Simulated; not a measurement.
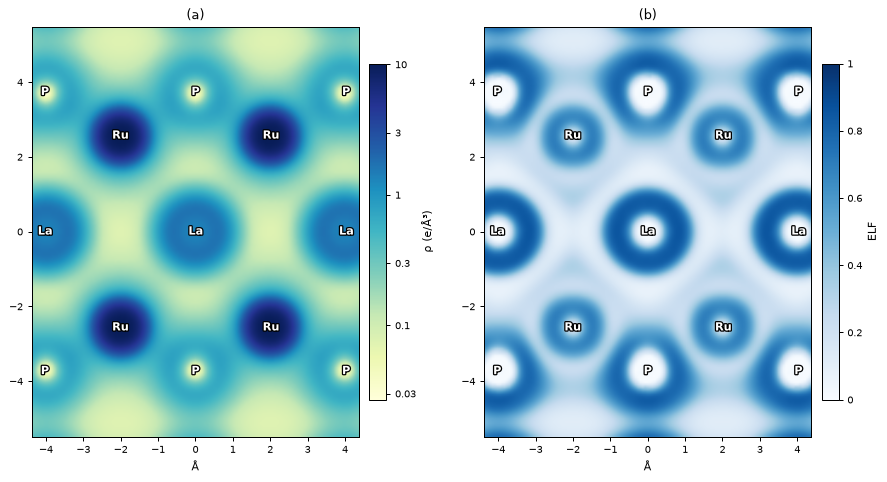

Figure 1: LaP2Ru2. (a) valence pseudo-density; (b) ELF on the (010) plane of the conventional cell.

Space group I4/mmm; a generated structure, not necessarily the stable one; computed pressure about 7 GPa in this cell; computed without spin polarisation.

Computed with DFT PBE, scalar-relativistic, plane waves, PAW.

In a PAW calculation such maps are meaningful between the atoms, not at the nuclei.

Input

```
crystal:
  lattice:
    - [-2.0131964548, 2.0131964548, 5.2514319222]
    - [2.0131964548, -2.0131964548, 5.2514319222]
    - [2.0131964548, 2.0131964548, -5.2514319222]
  atoms:
    - { symbol: La, position: [0.0, 0.0, 0.0] }
    - { symbol: Ru, position: [0.75, 0.25, 0.5] }
    - { symbol: Ru, position: [0.25, 0.75, 0.5] }
    - { symbol: P, position: [0.3609649043, 0.3609649043, 0.0] }
    - { symbol: P, position: [0.6390350957, 0.6390350957, 0.0] }
scf:
  occupations: { method: gaussian, width: 0.03 }
output:
  forces: true
  stress: true
  eigenvalues: true
  write_density: true
  write_potential: true
  elf: true
  volumetric_format: npy
hamiltonian:
  xc: pbe
basis:
  ecutwfc: 420
kpoints:
  mp_grid: { grid: [14, 14, 14] }
relax:
  f_tol: 0.003
  max_steps: 60
  cell: { stress_tol: 0.015, p_target: 7 }
```

Launched as:

```sh
dft run input.yaml --threads 2 --pin off --max-ram 6144MiB --backend cpu --events-out ev --progress --plain --runs-dir out
```

Below, planes, directions and counts refer to the conventional cell (a = 4.03 Å, b = 4.03 Å, c = 10.26 Å, α = 90.00°, β = 90.00°, γ = 90.00°).

The fields are those of the relaxed geometry.

### Interpret the plot.

- The section cuts through La, Ru and P sites.
- P–Ru (2.33 Å): ρ at the midpoint is about 0.67 e/Å³; the ELF peaks at about 0.75 in the valence shell of P, 0.8 Å from its nucleus, and is about 0.40 at the midpoint.
- La–Ru (3.26 Å): ρ is about 0.17 e/Å³ halfway; the ELF is about 0.15 at the midpoint (no localised pair shows between them).
- Between the atoms the lowest density in this plane is 0.08 e/Å³.
- The features right at La and Ru lie inside the PAW spheres, where the map follows smoothed inner orbitals and isn't to be read closely.

### Does the calculation give a band gap?

It is metallic or semimetallic at this level of theory: no gap opens.

Timing: the PBE cell relaxation behind this (5 atoms in its input) needed 98 s (wall time) on 2 threads of Intel Xeon Gold 6455B (Sapphire Rapids), with a peak memory of 0.86 GiB. The host was shared, and the program was a development build.
